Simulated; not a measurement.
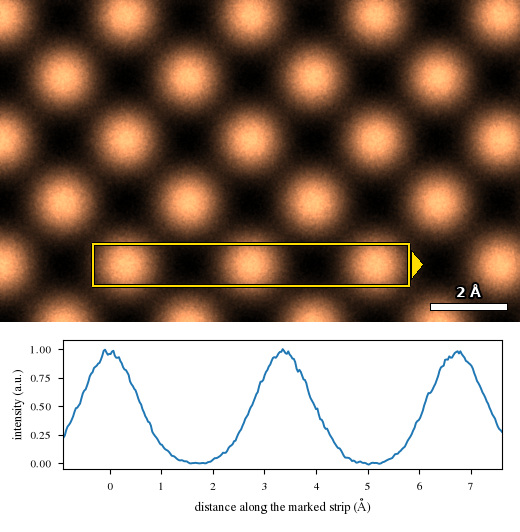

HAADF-like image of RaSi₂ (I4_1/amd, No. 141) along [001]. Simulated incoherent Z contrast: every atom adds Z^1.7 spread by a probe of 1.30 Å full width; channelling and multiple scattering are left out. Shot noise was added. Model: the end point of a relaxation at fixed volume with the program, DFT PBEsol, scalar-relativistic, plane waves, PAW; the starting structure was generated, so it need not be a known form of this composition.

```xyz
12
Lattice="4.7574 0.0000 0.0000 0.0000 4.7574 0.0000 0.0000 0.0000 14.2321" Properties=species:S:1:pos:R:3 pbc="T T T"
Ra    0.0000    0.0000    0.0000
Ra    0.0000    2.3787    3.5580
Si    0.0000    0.0000    5.9426
Si    2.3787    0.0000    2.3845
Si    2.3787    0.0000    4.7315
Si    2.3787    2.3787    1.1735
Ra    2.3787    2.3787    7.1161
Ra    2.3787    0.0000   10.6741
Si    2.3787    2.3787   13.0586
Si    0.0000    2.3787    9.5006
Si    0.0000    2.3787   11.8476
Si    0.0000    0.0000    8.2896
```

The curve is the intensity along the marked strip, in the direction of its arrowhead, with zero distance at the first column. Brightness is counted from the darkest point of the image.

Question: Assign the peaks of the line profile.

Answer:
```
position (Å)  atoms per repeat along the beam  height (% of the highest)
         0.0                      1 Ra + 2 Si                        100
         3.4                      1 Ra + 2 Si                        100
         6.7                      1 Ra + 2 Si                        100
```

Cost: a run of the PBEsol fixed-volume relaxation behind this (6 atoms in its input) took 27 s on 4 threads of Arm Neoverse V1, with a peak memory of 1.1 GiB. Command: `dft run input.yaml --threads 4 --pin off --max-ram 8192MiB --backend cpu --events-out ev --progress --plain --runs-dir out`. The host was shared, and the program was a development build.
